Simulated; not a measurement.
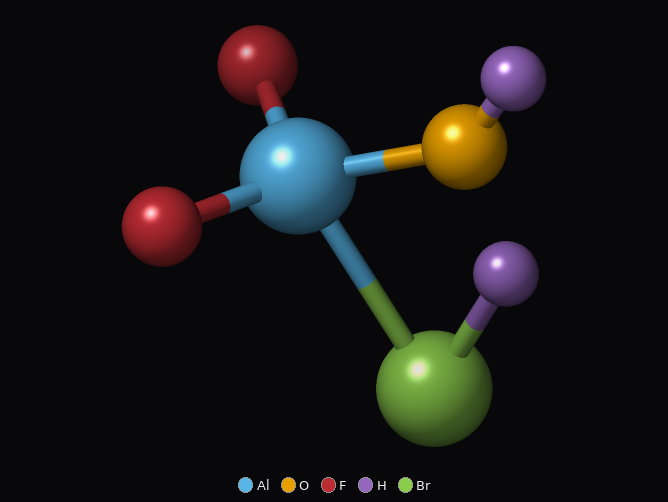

Geometry: start. Method: RKS PBE0-D4/def2-SVP.

Q: What is the dipole moment?

A: 3.96 D.

The PBE0-D4/def2-SVP run behind this (7 atoms in its input) took 33 s of wall time on 4 threads of Arm Neoverse V2. The host was shared with other jobs. The program was a development build.
